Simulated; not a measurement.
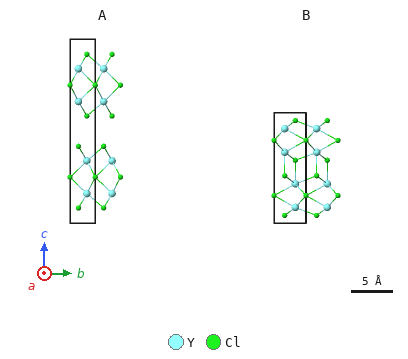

Two geometries of a crystal of Y2Cl3 (a generated structure, set up in P6_3/mmc) (coarse preliminary run), drawn at one scale. One is the start of a relaxation, the other its converged end. The picture is a ball-and-stick view of the cell of the calculation, repeated 1 × 2 × 1 with one cell outlined, seen along the a axis.

These are results of DFT PBE, scalar-relativistic, plane waves, PAW, not measurements. Settings: plane-wave cutoff 420 eV; k-point mesh 6 × 6 × 2; occupations gaussian; smearing width 0.1 eV; no spin polarisation; cell and atoms relaxed; force threshold 0.04 eV/Å; at most 70 steps.

Question: Which one is relaxed?

Answer: Structure A is the relaxed one. The largest moves relative to the cell, 0.41 Å, are those of Y atoms. Largest moves by element: Y 0.41 Å, Cl 0.28 Å. The volume changes by +3.8 %, with a = b 4.539 → 3.581 Å (−21.1 %), c 13.572 → 22.640 Å (+66.8 %). Near-neighbour distances that change, for instance: Cl–Y 2.891 → 5.510 Å, Y–Y 2.904 → 4.029 Å, Y–Y 4.539 → 3.581 Å, Cl–Y 2.996 → 2.887 Å. Bonds break: Cl–Y (2.89 → 5.51 Å). Among the angles between lasting bonds that change: Y–Cl–Y 58.0° → 88.5°, Cl–Y–Cl 108.2° → 82.0°, Y–Cl–Y 108.2° → 82.0°. The space group stays P6_3/mmc (No. 194). The energy falls by 311 meV per atom in 17 accepted moves (20 points after the start). Largest force component: 0.42 eV/Å at the start, 0.015 eV/Å at the end. The pressure goes from 1.25 to 0.06 GPa. The line search rejected the trial step at point 10 of the run. The SCF was repeated twice at an unchanged geometry on a basis and grid sized afresh for the cell, which shifted the energy by 44.0 meV per atom at most. The run took 2.6 min on 1 thread of Intel(R) Xeon(R) Platinum 8488C (Sapphire Rapids) (shared host), peak memory 0.63 GiB.
